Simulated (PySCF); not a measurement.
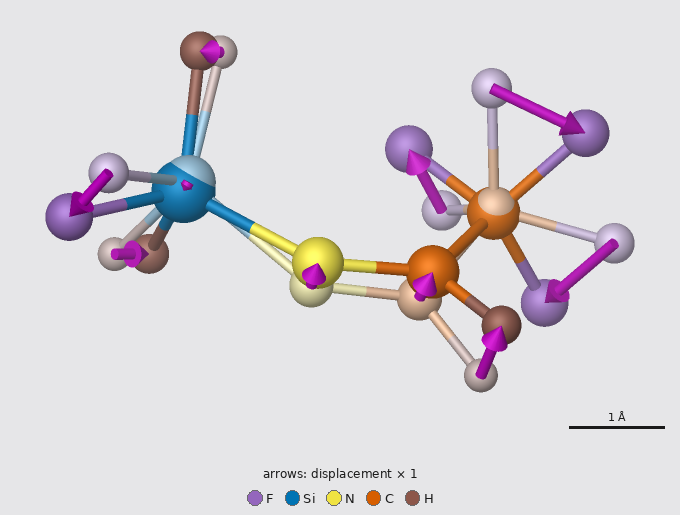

This is a relaxation of C$_{2}$H$_{3}$F$_{4}$NSi. The starting structure is drawn faded, the final one solid; purple arrows show the displacements, at their true length. The two geometries are superimposed by the best rigid fit.

The picture is a ball-and-stick view, seen at a tilt.

The start comes from GFN2-xTB. Its atoms were then displaced at random by about 0.01 Å.

All numbers below come from PBE0-D3(BJ)/def2-SVP geometry optimisation, gas phase in PySCF. 

What did the optimiser do to the structure, and how much energy did it gain?

Answer. Over 18 geometry steps the energy falls by 37.9 kJ/mol. The atom that moves furthest after the best rigid fit is an F atom (1.18 Å). By element the largest moves are F 1.18 Å, H 0.72 Å, C 0.38 Å, N 0.34 Å, Si 0.11 Å. Near-neighbour distances that change, for instance: C–N 1.184 → 1.250 Å, H–Si 1.442 → 1.484 Å, C–C 1.555 → 1.522 Å, C–F 1.346 → 1.331 Å. Bond angles that change, for instance: N–Si–H 118.1° → 111.2°, N–Si–H 103.8° → 109.9°, H–Si–H 119.0° → 114.7°. Among other motions, groups turn about C–C by about 60°, N–Si by about 30°.

The PBE0-D3(BJ)/def2-SVP geometry optimisation behind this (11 atoms in its input) took 2.4 min (wall time) on one thread of Arm Neoverse V1, with a peak memory of 0.5 GiB. The host was shared with other jobs.
